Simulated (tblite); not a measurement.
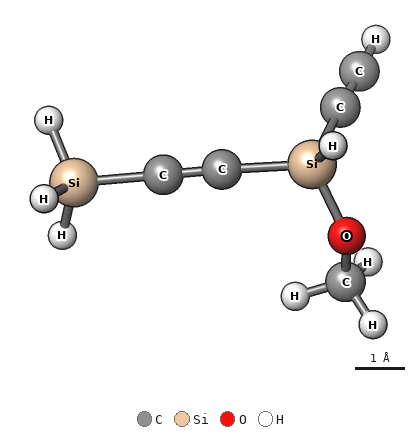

*The structure as given in the input (ball-and-stick view, seen at a tilt).*

**Molecular dynamics, with input and output: C$_{5}$H$_{8}$OSi$_{2}$ (part 1 of 2)**

C$_{5}$H$_{8}$OSi$_{2}$, computed with GFN2-xTB Langevin dynamics, gas phase (tblite 0.8.0).

**The program's output**
```
t/fs     T/K      E/eV
    0.0   325.3   -604.13080
   25.0   257.5   -603.88168
   50.0   184.1   -603.58678
   75.0   258.4   -603.44651
  100.0   351.4   -603.42530
  125.0   334.6   -603.44098
  150.0   518.3   -603.45019
  175.0   530.1   -603.40984
  200.0   382.1   -603.12930
  225.0   424.9   -603.29308
  250.0   591.2   -603.50410
  275.0   514.7   -603.18166
  300.0   339.0   -603.14667
  325.0   385.4   -603.02182
  350.0   531.4   -603.21188
  375.0   616.2   -603.07121
  400.0   532.0   -603.37756
  425.0   581.6   -603.37736
  450.0   379.0   -603.00845
  475.0   313.1   -603.27085
  500.0   402.2   -603.60723
  525.0   442.0   -603.46584
  550.0   496.8   -603.35153
  575.0   418.0   -603.31288
  600.0   651.6   -603.63072
  625.0   526.3   -603.27933
  650.0   514.6   -603.36663
  675.0   463.6   -603.23823
  700.0   452.6   -603.35271
  725.0   437.5   -603.18770
  750.0   365.1   -603.13692
  775.0   491.2   -602.99028
  800.0   387.2   -602.96253
  825.0   523.3   -603.27038
  850.0   505.2   -603.52223
  875.0   461.5   -603.48691
  900.0   512.3   -603.50032
  925.0   629.5   -603.38593
  950.0   621.2   -603.50571
  975.0   387.6   -603.19953
 1000.0   387.7   -603.18397
```

**Trajectory as extended XYZ (Å, eV, eV/Å), 29 of the 41 frames kept, from step=0 to step=40**
```
16
Properties=species:S:1:pos:R:3:forces:R:3 step=0 time_fs=0.0 energy=-604.13080 temperature=325.3
C    -1.7903    2.7757   -1.0865   -0.0037   0.0060   0.0032
C    -1.2589    1.7086   -1.2406    0.0050  -0.0064  -0.0007
Si   -0.4676    0.0423   -1.4776   -0.0028   0.0006   0.0015
C     0.9521    0.0214   -0.2771   -0.0008   0.0040   0.0018
C     1.8576   -0.0248    0.5259    0.0012   0.0009  -0.0019
Si    3.2422   -0.0909    1.7489    0.0009  -0.0015   0.0006
O    -1.5056   -1.1809   -1.2124    0.0032  -0.0039   0.0010
C    -2.2143   -1.5216   -0.0634   -0.0024   0.0014  -0.0009
H    -2.2501    3.7132   -0.9540   -0.0004  -0.0005   0.0009
H    -0.1063   -0.2438   -2.8579    0.0054  -0.0031  -0.0049
H     2.7040   -0.5888    3.0191    0.0017   0.0005   0.0020
H     3.7840    1.2605    1.9124   -0.0031   0.0002  -0.0014
H     4.2679   -1.0031    1.2351   -0.0004  -0.0006  -0.0007
H    -2.7725   -2.4360   -0.2707   -0.0014   0.0017   0.0025
H    -2.9135   -0.7270    0.2106   -0.0024  -0.0006   0.0033
H    -1.5364   -1.6960    0.7769    0.0000   0.0014  -0.0065
16
Properties=species:S:1:pos:R:3:forces:R:3 step=1 time_fs=25.0 energy=-603.88168 temperature=257.5
C    -1.7055    2.8549   -1.1251   -0.3864   0.9533   0.0637
C    -1.3448    1.7218   -1.2858    0.6296  -0.8132   0.1048
Si   -0.4858    0.0380   -1.4406   -0.3776   0.3727  -0.2607
C     0.9017   -0.0042   -0.1800   -0.3480  -0.0775  -0.4840
C     1.9067   -0.1227    0.4837    0.1893  -0.0410   0.3216
Si    3.2625   -0.1017    1.7468    0.0604   0.8615   0.7242
O    -1.5657   -1.1985   -1.2699    1.1092   0.4902  -0.3072
C    -2.1762   -1.4905   -0.0646   -1.6158   0.3913  -0.4355
H    -2.0741    3.8607   -1.0237    0.2231  -0.7767  -0.0717
H    -0.0068   -0.1325   -2.8196   -0.1191  -0.1075   0.2501
H     2.7619   -0.6240    3.0440   -0.0302  -0.0250  -0.3333
H     3.5429    1.3696    1.9995   -0.0766  -0.6951  -0.2382
H     4.5153   -0.8004    1.4528   -0.1440  -0.0271  -0.2582
H    -2.7321   -2.4409   -0.2066    0.2177   0.5508   0.2889
H    -2.8763   -0.6396    0.1491    0.1471  -0.8172   0.1302
H    -1.4886   -1.5514    0.7509    0.5212  -0.2394   0.5051
16
Properties=species:S:1:pos:R:3:forces:R:3 step=3 time_fs=75.0 energy=-603.44651 temperature=258.4
C    -1.5888    2.9417   -1.1051   -0.9042   1.9523   0.1206
C    -1.3601    1.7708   -1.1283    1.2064  -1.9580  -0.1845
Si   -0.4704    0.0875   -1.4545   -0.4042   1.1433   0.8257
C     0.8797   -0.2004   -0.1735   -1.0164   0.4852  -0.9538
C     1.7259   -0.0953    0.6756    1.6709  -0.2038   0.9396
Si    3.2742   -0.1332    1.7700    0.4900   0.2253  -0.7754
O    -1.5389   -1.1217   -1.3479    0.4142   0.1160  -1.6826
C    -2.2190   -1.5862   -0.2547    1.2433   2.1673   1.7914
H    -1.9884    3.9480   -1.0540    0.4349  -0.9215  -0.0105
H    -0.0117    0.2055   -2.8166    0.0620  -0.3273  -0.2343
H     3.0697   -1.2408    2.7089   -0.1624   0.2614   0.2031
H     3.5063    1.3064    2.1005   -0.3178  -0.5109   0.2154
H     4.6641   -0.4822    1.1990   -0.9652   0.0989   0.0007
H    -2.6182   -2.5307   -0.4927   -0.4201  -1.0358   0.1754
H    -2.9787   -0.8224    0.0112   -0.1048  -0.6313  -0.0081
H    -1.4461   -1.5321    0.5877   -1.2267  -0.8609  -0.4227
16
Properties=species:S:1:pos:R:3:forces:R:3 step=4 time_fs=100.0 energy=-603.42530 temperature=351.4
C    -1.5913    2.8771   -1.0457    0.5440  -0.5664   0.0109
C    -0.9834    1.8425   -1.1584   -0.9360   1.0645  -0.0171
Si   -0.4545    0.1333   -1.4209   -0.0652  -2.6578  -1.8643
C     0.8535   -0.0308   -0.1503    1.2329   0.0007   1.6685
C     1.6592   -0.0238    0.7765   -0.9513   0.0063  -1.3996
Si    3.2267   -0.2114    1.7381   -1.6568   0.5618   1.8799
O    -1.5828   -1.0995   -1.3895    0.6501   1.0088  -1.2620
C    -2.2818   -1.6621   -0.3508    0.7484  -0.4347   0.8778
H    -1.9523    3.8329   -0.8765   -0.3207   0.6282   0.0566
H     0.0439   -0.3251   -2.8267   -0.3590   0.6619   1.0817
H     2.8397   -1.1931    2.7850    0.3732  -0.1734  -0.3550
H     3.4148    0.9846    2.6205    0.2271  -0.1987  -0.5991
H     4.0755   -0.5154    0.6657    1.2443  -0.3296  -0.7131
H    -2.5801   -2.7317   -0.5600    0.3607   1.1462   0.0560
H    -3.1428   -1.0552   -0.0933   -0.3549  -0.0500   0.0401
H    -1.5429   -1.5994    0.4662   -0.7368  -0.6677   0.5386
16
Properties=species:S:1:pos:R:3:forces:R:3 step=6 time_fs=150.0 energy=-603.45019 temperature=518.3
C    -1.4698    2.9204   -1.0076   -0.5411   2.1173   0.4924
C    -1.0394    1.8597   -1.3276    0.6897  -1.3302  -0.1869
Si   -0.3620    0.1369   -1.3430   -0.8706  -1.4479  -0.2463
C     0.6384   -0.0708    0.2136   -1.1953   0.4040  -1.5295
C     1.6840   -0.0836    0.7951    2.0345  -0.4097   1.1738
Si    3.3108   -0.3013    1.7100   -1.4374  -0.2797  -0.0696
O    -1.5736   -0.9671   -1.4077    0.0595   0.0106   0.1889
C    -2.5527   -1.5841   -0.5843   -0.3167   1.9829  -2.1373
H    -1.7629    3.9245   -0.7824   -0.0099  -0.5780  -0.2026
H     0.2146   -0.4738   -2.5814    0.1205   0.7164   0.4307
H     3.0953   -1.5920    2.4664    0.4105   0.6674  -0.2617
H     3.2505    0.9372    2.4879    0.4294  -0.0955   0.2594
H     4.3163   -0.3214    0.6514    0.1809  -0.0748   0.1560
H    -3.1232   -2.1659   -1.3124   -0.4737   0.0538   0.2719
H    -3.1565   -0.7777   -0.1173    0.2253  -0.8044   0.0293
H    -2.0676   -2.2449    0.0485    0.6944  -0.9322   1.6316
16
Properties=species:S:1:pos:R:3:forces:R:3 step=7 time_fs=175.0 energy=-603.40984 temperature=530.1
C    -1.3602    3.0314   -1.0834   -0.2603  -0.9275  -0.1589
C    -1.1621    1.8422   -1.1468    0.6788  -0.2946   0.1045
Si   -0.4120    0.0903   -1.2732    1.8015   2.8478  -0.4498
C     0.6991   -0.1462    0.1927   -0.6153   0.0947  -0.7885
C     1.7451   -0.1880    0.7866    0.4925  -0.0748   0.6220
Si    3.3472   -0.3438    1.6641    0.2823   1.1309   0.7012
O    -1.6038   -0.8958   -1.4353   -1.3131  -2.0244  -0.1199
C    -2.6397   -1.4683   -0.6478    0.2732   0.4055  -1.7657
H    -1.7998    3.9751   -1.1088    0.0172   0.5414   0.0973
H     0.5409    0.2113   -2.5348   -1.0158  -0.4937   0.9624
H     3.4042   -1.5048    2.4984   -0.0290  -0.7673   0.2452
H     3.6048    0.7728    2.6756   -0.1901  -0.4272  -0.7572
H     4.2956   -0.3663    0.5633    0.2872   0.0094  -0.0588
H    -3.4022   -1.6629   -1.4113   -0.3762  -0.0138   0.3703
H    -2.9613   -0.6978    0.0337   -0.2461  -0.3043   0.5702
H    -2.3512   -2.4363   -0.2442    0.2132   0.2978   0.4257
16
Properties=species:S:1:pos:R:3:forces:R:3 step=9 time_fs=225.0 energy=-603.29308 temperature=424.9
C    -1.4776    2.9381   -1.2110   -0.5132  -0.3440   0.3209
C    -1.1737    1.8365   -0.8070    0.0250   0.2316  -0.5454
Si   -0.4749    0.1276   -1.1538   -0.0979   1.0079  -1.7361
C     0.9109   -0.1927   -0.0186   -1.0411  -0.0792  -0.3750
C     1.7753   -0.1760    0.8074    1.6432   0.0990   1.2536
Si    3.4287   -0.2810    1.6562    0.0883  -1.1363  -0.1699
O    -1.5938   -1.0026   -1.4485    0.4987   0.6365  -0.4445
C    -2.7455   -1.4041   -0.8165    0.2193  -2.7295  -0.0475
H    -1.9729    3.8514   -1.4418    0.4036  -0.1664   0.2118
H     0.1118    0.4005   -2.5512   -0.3667  -0.5137   0.7938
H     3.6005   -1.8161    1.6958    0.1077   0.9560  -0.0414
H     3.4839    0.1126    3.1018   -0.0371   0.1589  -0.7285
H     4.3384    0.3440    0.6219   -0.3073  -0.2016   0.7876
H    -3.6438   -1.2572   -1.4589    0.5791   0.3643   0.7303
H    -2.7558   -1.0456    0.2029   -0.7221   0.4064   0.0583
H    -2.6179   -2.5570   -0.7173   -0.4794   1.3102  -0.0678
16
Properties=species:S:1:pos:R:3:forces:R:3 step=10 time_fs=250.0 energy=-603.50410 temperature=591.2
C    -1.4789    2.9837   -0.9814    0.3416  -1.0660   0.3917
C    -1.1904    1.8078   -0.8968    0.4304   0.5234  -0.7565
Si   -0.4003    0.1286   -1.3013   -1.6729   0.3508   1.4264
C     0.7666   -0.0487    0.1467   -0.0645  -0.1201  -0.4308
C     1.7896   -0.1487    0.7866    0.1749  -0.1314  -0.0046
Si    3.4073   -0.3351    1.6531   -1.8016   0.9257   2.0940
O    -1.6736   -0.8877   -1.4761    0.6383   0.2079  -0.4429
C    -2.6644   -1.5800   -0.8208   -0.4831  -0.0356   1.2503
H    -1.7245    3.9928   -0.8347   -0.1987   0.1420  -0.0716
H     0.3843   -0.1080   -2.4681    0.1401  -0.0227  -0.6476
H     3.9137   -1.6320    1.5498    0.5137  -1.4774  -0.1619
H     3.1410    0.0668    3.1307    0.1258  -0.4711  -0.9118
H     4.2968    0.6565    1.2406    1.1076   1.1116  -0.7674
H    -3.6661   -1.4499   -1.2918    0.6114   0.5025   0.3654
H    -2.6825   -1.3503    0.2946   -0.2405   0.0624  -1.2246
H    -2.4888   -2.6463   -0.8810    0.3776  -0.5020  -0.1082
16
Properties=species:S:1:pos:R:3:forces:R:3 step=11 time_fs=275.0 energy=-603.18166 temperature=514.7
C    -1.4517    2.9179   -0.6974   -0.0855   1.8143   0.0405
C    -1.0435    1.8488   -1.0630   -0.0593   0.1455   0.1181
Si   -0.4065    0.1244   -1.2913   -0.2974   0.5038  -0.9929
C     0.6912    0.0499    0.1830    1.0183  -0.6991   0.1502
C     1.7601   -0.1685    0.7289   -0.3637   0.2127  -0.0515
Si    3.3410   -0.3384    1.6618    2.3317   0.9877  -3.0268
O    -1.6883   -0.8141   -1.5111   -0.8656  -0.5143  -0.0397
C    -2.6127   -1.6792   -0.8704    1.0365   1.1057   0.7903
H    -1.6790    3.9816   -0.5173    0.1164  -1.5789  -0.1617
H     0.3299   -0.0313   -2.6063   -0.3562  -0.0280   0.7738
H     4.1879   -1.4785    1.1953   -0.5390   0.0939   0.0929
H     3.0844   -0.4502    2.9993   -0.4747  -0.0707   2.5103
H     4.4418    0.8552    1.2517   -1.4406  -1.0205   0.5559
H    -3.6732   -1.4110   -1.0144    0.6293   0.3366   0.0991
H    -2.3118   -1.7239    0.1968   -0.6505   0.0421  -0.3409
H    -2.4389   -2.6305   -1.2893    0.0004  -1.3308  -0.5176
16
Properties=species:S:1:pos:R:3:forces:R:3 step=13 time_fs=325.0 energy=-603.02182 temperature=385.4
C    -1.4830    2.9482   -0.4583    0.0953   1.6282   0.2715
C    -1.0918    1.9918   -1.0663    0.1410  -0.7979  -0.1280
Si   -0.4717    0.2717   -1.4380    0.4813   0.1044   0.7980
C     0.6662    0.0591    0.0805    2.9529  -0.7076   1.8557
C     1.6224   -0.1276    0.8839   -1.9144   0.3078  -2.6691
Si    3.3517   -0.5402    1.5464   -0.7843   2.8688   1.7330
O    -1.6799   -0.7934   -1.5028   -0.3124  -0.9803   0.5187
C    -2.3224   -1.7286   -0.6516   -0.6410  -0.2389  -1.3015
H    -1.6311    3.9561   -0.0990   -0.1769  -0.9218  -0.2085
H     0.2559    0.0650   -2.7128   -0.2459   0.1284   0.3788
H     4.1040   -1.4659    0.8663    0.9856  -1.6135  -1.5198
H     3.2468   -1.0942    2.9246   -0.1682   0.2879  -0.2585
H     4.4063    0.7643    1.6096   -1.3856  -1.2413  -0.0841
H    -3.2524   -1.2972   -0.2901   -0.4853   0.1546  -0.3707
H    -1.8160   -1.9382    0.2771    0.8769  -0.3591  -0.1337
H    -2.5716   -2.6726   -1.2803    0.5809   1.3801   1.1181
16
Properties=species:S:1:pos:R:3:forces:R:3 step=14 time_fs=350.0 energy=-603.21188 temperature=531.4
C    -1.4906    3.0959   -0.4136    0.1230  -1.6175  -0.2779
C    -1.2405    1.9875   -0.8376    0.1213   0.6285   0.2159
Si   -0.5006    0.3606   -1.3941   -0.0239  -0.0931   0.0600
C     0.7854    0.0384   -0.0391   -2.5552   0.5860  -2.3334
C     1.6152   -0.2190    0.7697    1.8965  -0.4102   1.7709
Si    3.2494   -0.6118    1.5350   -0.4934  -1.6404  -3.0151
O    -1.6255   -0.8238   -1.6172    0.1929  -0.3532   1.2921
C    -2.0397   -1.7408   -0.5973    0.2082   0.6672   0.1106
H    -1.8653    3.9077    0.1121   -0.1270   0.6911   0.0542
H     0.0804    0.3187   -2.7332    0.0251   0.1872   0.0602
H     3.7047   -1.5734    0.2523   -0.1753   0.8807   1.4574
H     3.2130   -1.3652    2.7076   -0.1200  -0.7998   1.3734
H     4.0650    0.5164    1.5703    0.9445   1.3656   0.1426
H    -2.8510   -1.3329    0.0147   -0.5161   0.1682  -0.5571
H    -1.2484   -1.7849    0.2118   -0.3250  -0.9344  -1.2894
H    -2.4040   -2.6587   -1.1359    0.8246   0.6742   0.9355
16
Properties=species:S:1:pos:R:3:forces:R:3 step=16 time_fs=400.0 energy=-603.37756 temperature=532.0
C    -1.6591    3.1622   -0.4019    0.6226  -2.1659   0.1653
C    -1.2498    2.0109   -0.4132   -0.6280   1.1456  -1.0984
Si   -0.5878    0.5583   -1.4190   -0.8332  -1.0793   1.1090
C     0.8239    0.1834   -0.3072    3.4246  -1.8330   1.6688
C     1.7806   -0.3601    0.2911   -2.1474   1.5752  -0.7455
Si    3.0933   -0.7926    1.5740    0.7219   0.3542  -0.8561
O    -1.4054   -0.9094   -1.5197    0.1505   1.7354  -0.3002
C    -1.7614   -1.7694   -0.5211   -0.1169   0.2357   1.5991
H    -2.0697    4.0734   -0.1446   -0.2490   0.8361   0.2442
H    -0.4296    0.6887   -2.8227    0.1002   0.2808  -0.6959
H     4.3496   -1.2027    0.7489   -1.0017  -0.0168   0.6261
H     2.4951   -1.8817    2.4353    0.4390   0.6655  -0.3468
H     3.6453    0.5019    2.2041   -0.6822  -0.9139  -0.1433
H    -2.6073   -1.4363    0.1380    0.4284   0.1905  -0.6681
H    -0.9178   -1.9347    0.1698   -0.0437  -0.1057  -0.1658
H    -2.0573   -2.6891   -0.9637   -0.1852  -0.9044  -0.3922
16
Properties=species:S:1:pos:R:3:forces:R:3 step=17 time_fs=425.0 energy=-603.37736 temperature=581.6
C    -1.7581    3.1323   -0.2548    0.5661  -1.3444  -0.1180
C    -1.3026    2.0862   -0.7155   -1.3769   2.9236   1.8361
Si   -0.5403    0.5422   -1.3282    0.3750   0.5633  -1.0800
C     1.0104    0.2129   -0.3916   -0.8985   0.3254  -0.6046
C     1.9197   -0.3241    0.1787    0.3362  -0.2315   0.5633
Si    3.0142   -0.9127    1.5052    1.5751  -1.7205  -1.0463
O    -1.4180   -0.7917   -1.4368   -0.1642  -0.9226   0.6362
C    -1.7605   -1.6737   -0.4055   -1.4980  -1.0209  -0.7226
H    -2.1489    4.0155    0.2619    0.4582  -1.0604  -0.8777
H    -0.4990    0.8469   -2.7425    0.3107  -0.1726  -0.4266
H     4.3053   -1.3292    0.7898   -0.6412   0.5600   0.5485
H     2.6646   -2.1238    2.2282   -0.3791  -0.6543  -0.1943
H     2.9015   -0.0725    2.6131    0.2183   1.5717   1.0673
H    -2.7807   -1.3768   -0.0568    0.7466  -0.0676   0.2470
H    -1.0354   -1.7180    0.4211   -0.2843   0.0261  -0.4172
H    -1.9430   -2.7117   -0.8661    0.6562   1.2245   0.5890
16
Properties=species:S:1:pos:R:3:forces:R:3 step=19 time_fs=475.0 energy=-603.27085 temperature=313.1
C    -1.8641    3.0236   -0.1439   -0.5242   0.6768   0.6702
C    -1.3666    2.1276   -0.7816   -0.0156   0.5908   0.5294
Si   -0.4894    0.6378   -1.4496    1.3481   1.1491   0.1625
C     1.1299    0.3043   -0.5387    1.2986  -0.9965   1.4361
C     1.9495   -0.2514    0.2089   -1.3167   0.6577  -0.8692
Si    3.0457   -1.2109    1.4277    1.3654   2.8901  -2.2213
O    -1.3083   -0.6608   -1.1630   -1.8247  -2.5831   0.3413
C    -2.0099   -1.4353   -0.2195    0.8231   0.3742  -0.3242
H    -2.3557    3.8108    0.4524    0.6924  -1.0697  -0.9953
H    -0.4859    0.5838   -2.8936    0.1889   0.1324  -0.2725
H     4.5362   -0.7766    0.8923   -1.4946  -0.4894   0.8442
H     2.8449   -2.5592    1.2215   -0.2251  -2.1765  -0.3753
H     2.6165   -0.8750    2.7362   -0.0678   0.4004   0.9770
H    -3.0298   -1.1051   -0.1431   -0.4128   0.2496   0.0694
H    -1.5075   -1.4021    0.7250    0.2187   0.5477   0.8761
H    -1.9862   -2.4913   -0.4403   -0.0536  -0.3537  -0.8483
16
Properties=species:S:1:pos:R:3:forces:R:3 step=20 time_fs=500.0 energy=-603.60723 temperature=402.2
C    -1.9018    3.0173   -0.1117    1.3234  -1.6997  -1.0332
C    -1.1929    2.1644   -0.6166   -1.0056   0.6119   0.3273
Si   -0.4667    0.6424   -1.4369    0.0704  -0.6129  -0.2600
C     1.1216    0.2123   -0.5866   -0.0574   0.3242   0.1285
C     1.9034   -0.3072    0.1758   -0.3270   0.4263  -0.3445
Si    3.0066   -1.1901    1.2984    0.4729  -1.8771   0.4218
O    -1.2554   -0.7820   -1.1565   -1.1764   0.2939   0.4215
C    -2.1019   -1.2577   -0.0964    1.2364   1.1148  -0.4203
H    -2.4905    3.7585    0.3037   -0.3014   0.5947   0.3515
H    -0.2583    0.6082   -2.9234   -0.3221   0.1546   0.7015
H     4.3620   -0.7189    1.3437    0.5750   0.3443  -0.1990
H     3.0491   -2.6526    0.7817   -0.0871   0.9786   0.4031
H     2.5763   -1.1533    2.7030   -0.2551  -0.0049  -0.0921
H    -3.1024   -0.8206   -0.1096    0.1886  -0.0421  -0.2353
H    -1.6199   -1.0535    0.8526    0.0407   0.4948   0.3533
H    -2.1040   -2.3149   -0.1393   -0.3752  -1.1013  -0.5240
16
Properties=species:S:1:pos:R:3:forces:R:3 step=21 time_fs=525.0 energy=-603.46584 temperature=442.0
C    -1.8488    2.9110   -0.0840   -1.6628   2.6686   1.6792
C    -1.0926    2.1098   -0.5285    0.5062  -1.2360  -0.6728
Si   -0.5263    0.5769   -1.3990    1.3991   1.3265  -0.6262
C     1.1352    0.2604   -0.6054   -0.9712   0.2257  -0.6255
C     1.9164   -0.2618    0.1458    1.2429  -0.9527   0.7421
Si    3.1056   -1.2388    1.2349   -2.2393  -0.4469   0.0440
O    -1.3802   -0.7412   -1.1925   -1.4735  -0.7301   0.6999
C    -2.1461   -1.0691   -0.0577    0.8412   1.0428   0.8619
H    -2.3645    3.7469    0.4310    0.7444  -1.2716  -0.8457
H    -0.7042    0.7745   -2.8386    0.2488  -0.0557   0.0390
H     4.1840   -0.3313    1.4296    0.7818   0.2580   0.2772
H     3.3829   -2.5907    0.6397    0.0389   0.6609   0.2458
H     2.1246   -1.4445    2.4448    1.0310   0.0867  -0.7383
H    -3.1331   -0.5590   -0.0397    0.5873  -0.2411  -0.2272
H    -1.5863   -0.7531    0.8989   -0.7756  -0.5858  -1.2072
H    -2.2529   -2.1278   -0.1133   -0.2994  -0.7494   0.3538
```

The tblite run behind this (16 atoms in its input) needed 14 s of wall time on one thread (processor not recorded).
